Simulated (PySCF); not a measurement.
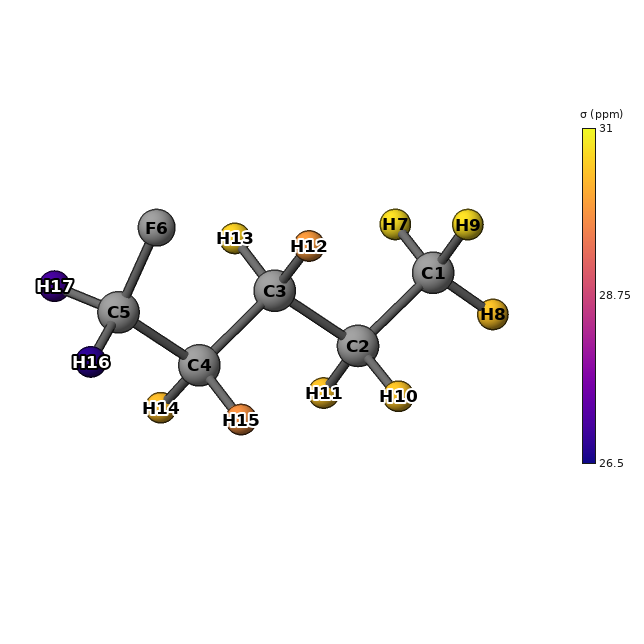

Atoms are coloured by their isotropic NMR shieldings (H only, the others grey). Geometry: an image of a reaction path computed with GFN2-xTB, not a minimum. Method: GIAO PBE0/pcSseg-1 NMR shielding, non-relativistic, gas phase (PySCF 2.14.0).

List the isotropic NMR shieldings of the H atoms.

```json
{"atom": "H7", "σ (ppm)": "30.71"}
{"atom": "H8", "σ (ppm)": "30.42"}
{"atom": "H9", "σ (ppm)": "30.71"}
{"atom": "H10", "σ (ppm)": "30.45"}
{"atom": "H11", "σ (ppm)": "30.43"}
{"atom": "H12", "σ (ppm)": "29.94"}
{"atom": "H13", "σ (ppm)": "30.59"}
{"atom": "H14", "σ (ppm)": "30.35"}
{"atom": "H15", "σ (ppm)": "29.83"}
{"atom": "H16", "σ (ppm)": "26.75"}
{"atom": "H17", "σ (ppm)": "27.02"}
```

The PBE0/pcSseg-1 NMR shielding run behind this (17 atoms in its input) needed 16 s of wall time on one thread of Intel Xeon Platinum 8488C, with a peak memory of 0.76 GiB. The host was shared with other jobs, which can slow a run.
